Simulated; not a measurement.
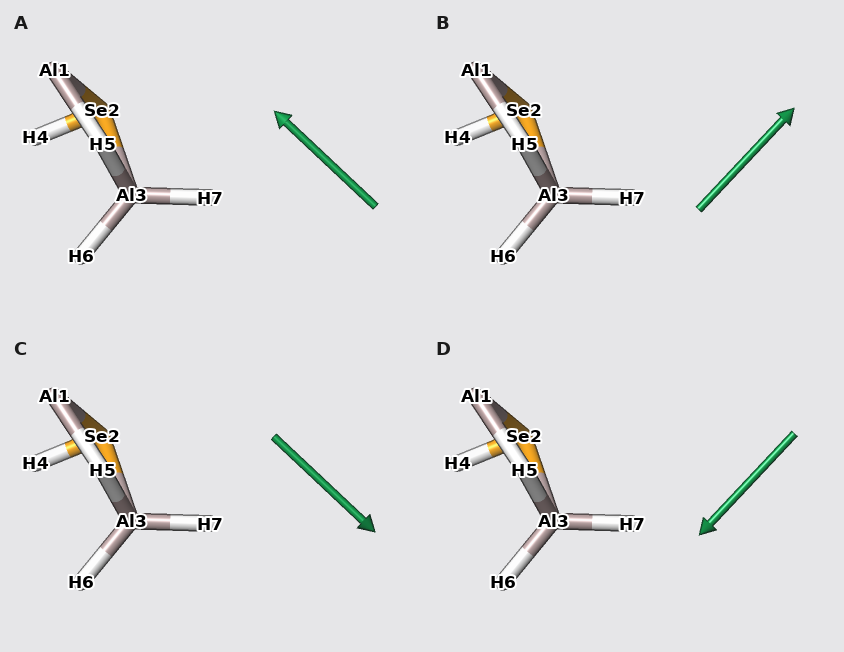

The same molecule four times, each with an arrow. Computed geometry: PBE-D4/def2-SVP optimisation. No frequency run is at hand to confirm it as a minimum. Properties computed with RKS PBE-D4/def2-SVP.

### Which arrow points along the dipole moment, from the negative to the positive end?

A. The dipole moment is 1.58 D; it points from the side of H7 to the side of Al1 (the outermost atoms at the two ends).

Run time: the run behind this (7 atoms in its input) took 39 s (wall time) on 2 threads of Arm Neoverse V1. The host was shared, and the program was a development build.
